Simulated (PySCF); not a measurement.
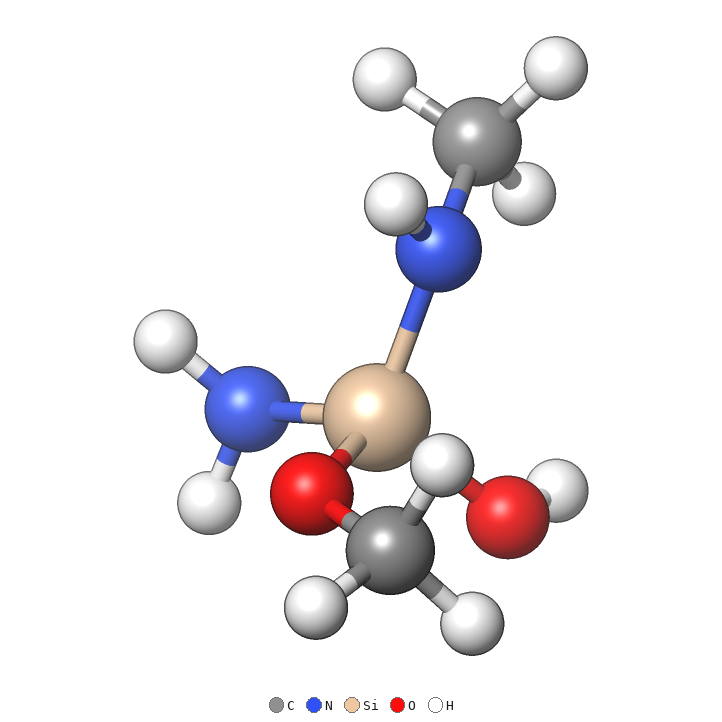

Every bond is drawn as one stick, whatever its order.

Computed geometry: GFN2-xTB optimisation. No frequency run is at hand to confirm it as a minimum.

> Give the formula.

C2H10N2O2Si, 17 atoms: 2 carbon, 10 hydrogen, 2 nitrogen, 2 oxygen and 1 silicon.

> Does it have rings?

It has no ring.

> How many bonds of each kind are drawn?

6 C–H, 3 N–H, 2 N–Si, 2 O–Si, 1 C–N, 1 C–O, 1 O–H.

> Give the symmetry (Schoenflies symbol).

C1.

The parts below concern this one geometry. Atoms keep their numbers from picture to picture.

## Geometry

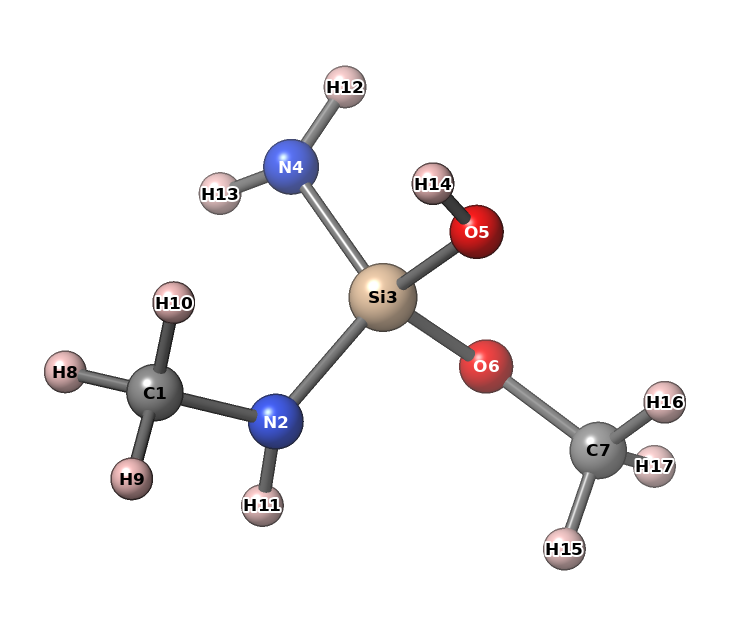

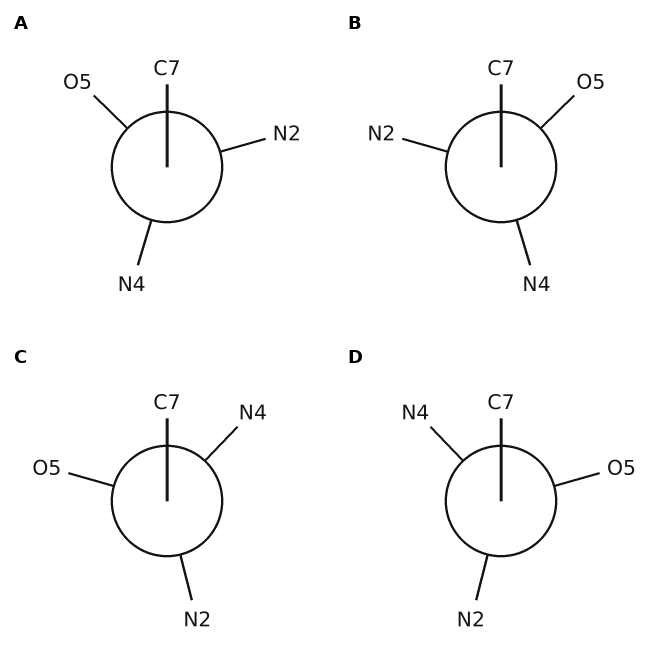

Depth is shown by fading: the farther an atom, the more it takes the colour of the background. Bonds that would overlap in a projection are set slightly apart. No frequency run is at hand to confirm it as a minimum.

> Which Newman projection shows the view along O6–Si3, with O6 in front?

B. The torsion angle C7–O6–Si3–O5 is 46°, synclinal (gauche).

## Electronic properties

No frequency run is at hand to confirm it as a minimum. Method: PBE0/def2-SVPD, gas phase (PySCF 2.14.0). Excitations: vertical, linear response.

Predict the main results.

- dipole moment: 1.24 D
- HOMO energy (Kohn–Sham orbital): −6.76 eV
- LUMO energy (Kohn–Sham orbital): 0.21 eV
- HOMO–LUMO gap: 6.97 eV
- mean static polarisability: 72.1 bohr³
- lowest vertical singlet excitation: 5.79 eV
- its oscillator strength: 0.005
- brightest of the 8 lowest singlets: 6.61 eV
- its oscillator strength: 0.04

## NMR shielding

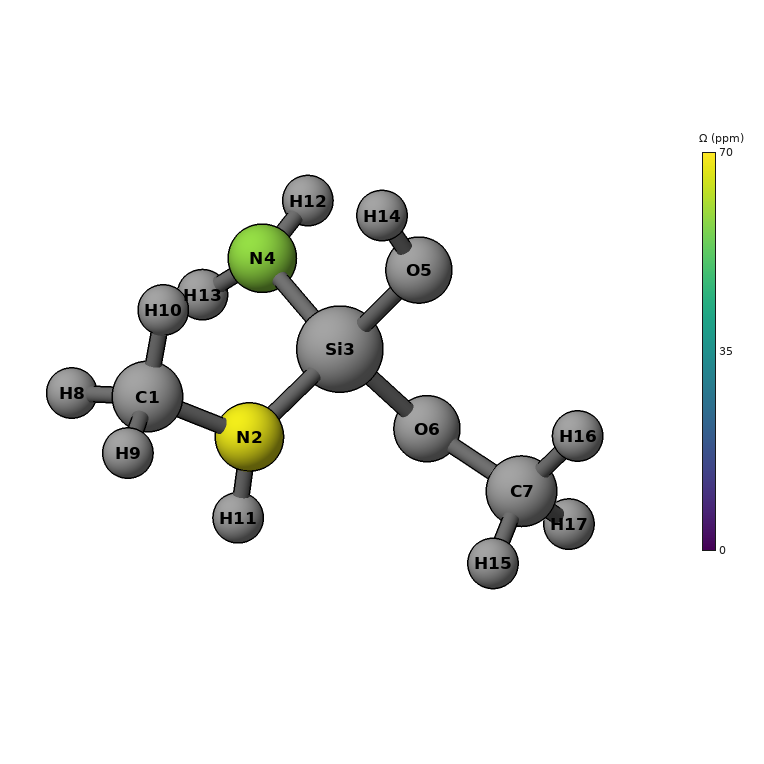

The N atoms are coloured by the span of their shielding tensor. No frequency run is at hand to confirm it as a minimum. Properties computed with GIAO PBE0/pcSseg-1 NMR shielding, non-relativistic, gas phase (PySCF 2.14.0). Principal shieldings σ11 ≤ σ22 ≤ σ33, span Ω = σ33 − σ11, skew κ = 3(σiso − σ22)/Ω.

> Which N atom has the most anisotropic shielding?

N2, with a span of 68 ppm.

Give the shielding tensors of the N atoms.

```tsv
atom	σ11	σ22	σ33	σiso	Ω	κ
N2	210.6	234.5	278.2	241.1	67.6	0.29
N4	212.9	240.8	271.2	241.6	58.3	0.04
```

Shieldings and span in ppm.

## Bond orders

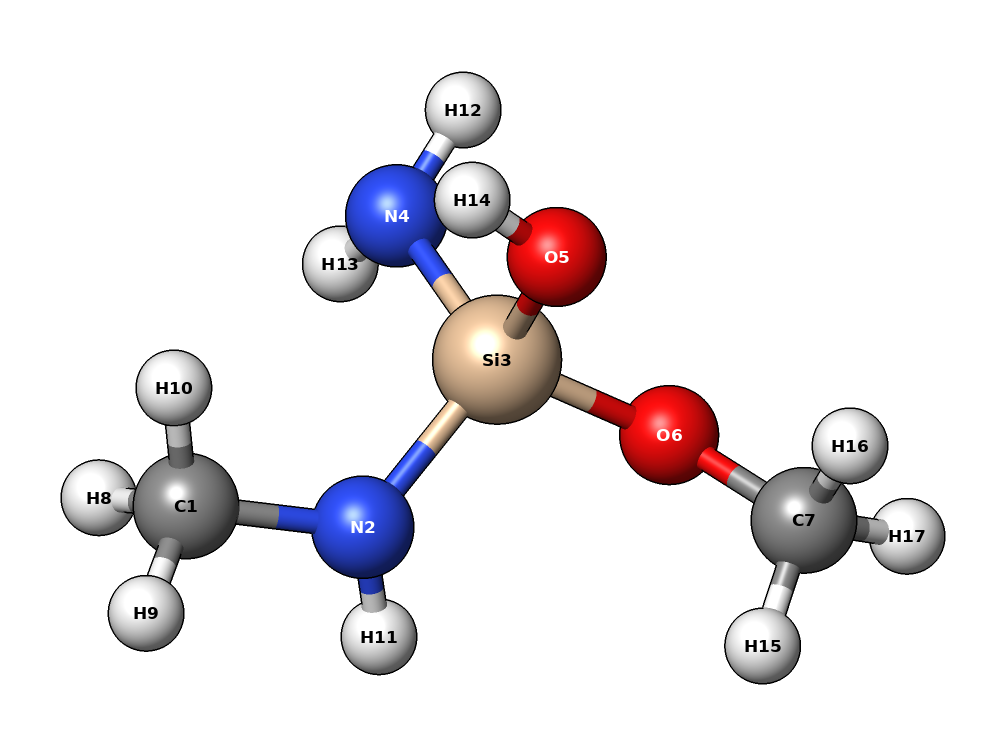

Every bond is drawn as one stick. No frequency run is at hand to confirm it as a minimum. Method: PBE0/pcSseg-1 (PySCF 2.14.0).

List the Mayer bond orders of C1–N2, N2–Si3, Si3–N4, Si3–O5, Si3–O6, O6–C7 (bonds between heavy atoms, one of each equivalent set).

```json
{"bond": "C1–N2", "Mayer order": "0.98", "length (Å)": "1.445"}
{"bond": "N2–Si3", "Mayer order": "0.97", "length (Å)": "1.726"}
{"bond": "Si3–N4", "Mayer order": "1.04", "length (Å)": "1.730"}
{"bond": "Si3–O5", "Mayer order": "1.03", "length (Å)": "1.632"}
{"bond": "Si3–O6", "Mayer order": "1.00", "length (Å)": "1.627"}
{"bond": "O6–C7", "Mayer order": "0.89", "length (Å)": "1.400"}
```

## Charges

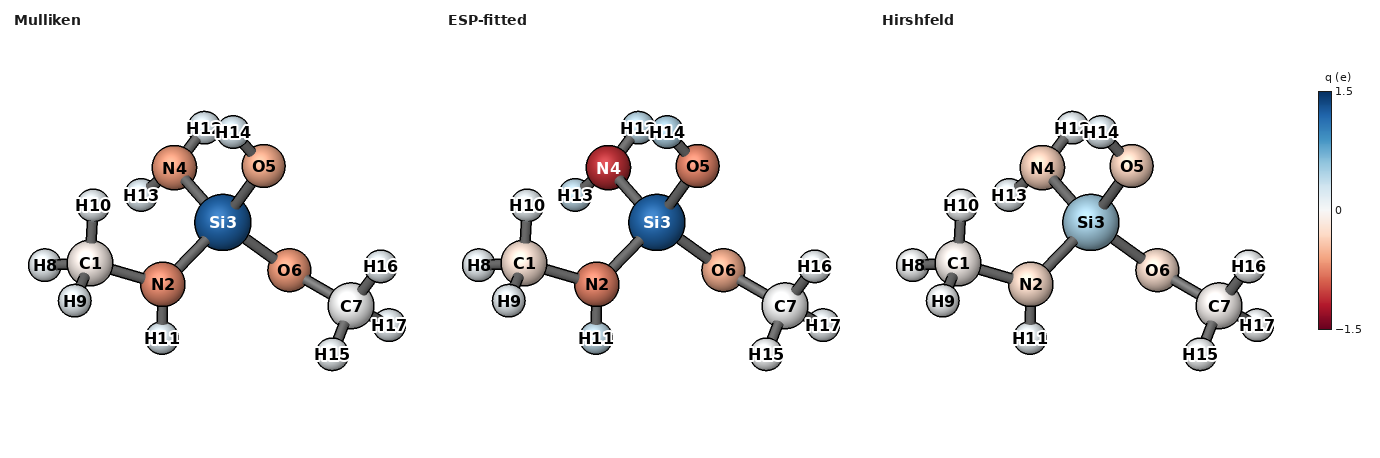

Atomic charges of one calculation by 3 schemes, on one colour scale. No frequency run is at hand to confirm it as a minimum. Computed with PBE0/pcSseg-1 (PySCF 2.14.0).

> Which scheme gives the most polar picture (largest mean size of the charges)?

The ESP-fitted charges are the largest in size here, and the Hirshfeld charges the smallest.

> On which atom do the schemes disagree most?

On N4 (from −1.09 to −0.33 e).

List the charges (e), one line for each set of equivalent atoms.

```json
{"atom": "C1", "Mulliken": "−0.09", "ESP-fitted": "−0.20", "Hirshfeld": "−0.07"}
{"atom": "N2", "Mulliken": "−0.71", "ESP-fitted": "−0.74", "Hirshfeld": "−0.26"}
{"atom": "Si3", "Mulliken": "1.21", "ESP-fitted": "1.20", "Hirshfeld": "0.51"}
{"atom": "N4", "Mulliken": "−0.64", "ESP-fitted": "−1.09", "Hirshfeld": "−0.33"}
{"atom": "O5", "Mulliken": "−0.56", "ESP-fitted": "−0.73", "Hirshfeld": "−0.32"}
{"atom": "O6", "Mulliken": "−0.64", "ESP-fitted": "−0.54", "Hirshfeld": "−0.24"}
{"atom": "C7", "Mulliken": "0.00", "ESP-fitted": "0.00", "Hirshfeld": "−0.04"}
{"atom": "H8", "Mulliken": "0.10", "ESP-fitted": "0.10", "Hirshfeld": "0.03"}
{"atom": "H9", "Mulliken": "0.11", "ESP-fitted": "0.11", "Hirshfeld": "0.04"}
{"atom": "H10", "Mulliken": "0.09", "ESP-fitted": "0.11", "Hirshfeld": "0.04"}
{"atom": "H11", "Mulliken": "0.19", "ESP-fitted": "0.37", "Hirshfeld": "0.11"}
{"atom": "H12", "Mulliken": "0.19", "ESP-fitted": "0.39", "Hirshfeld": "0.11"}
{"atom": "H13", "Mulliken": "0.19", "ESP-fitted": "0.38", "Hirshfeld": "0.11"}
{"atom": "H14", "Mulliken": "0.24", "ESP-fitted": "0.45", "Hirshfeld": "0.17"}
{"atom": "H15", "Mulliken": "0.09", "ESP-fitted": "0.03", "Hirshfeld": "0.04"}
{"atom": "H16", "Mulliken": "0.11", "ESP-fitted": "0.08", "Hirshfeld": "0.04"}
{"atom": "H17", "Mulliken": "0.11", "ESP-fitted": "0.09", "Hirshfeld": "0.04"}
```

Mulliken values depend strongly on the basis set and can even reverse the polarity of a bond. The geometry is semi-empirical. Around Si such bond lengths and angles can be off by a tenth of an ångström or more and by several degrees, and values that hang on the shape move with them.

Wall time of the runs with 17 atoms in the input: PBE0/pcSseg-1 NMR shielding, 56 s; TDDFT PBE0/def2-SVPD, 82 s. They ran on one thread of Arm Neoverse N1. This isn't a like-for-like benchmark. The hosts were shared with other jobs, which can slow a run.
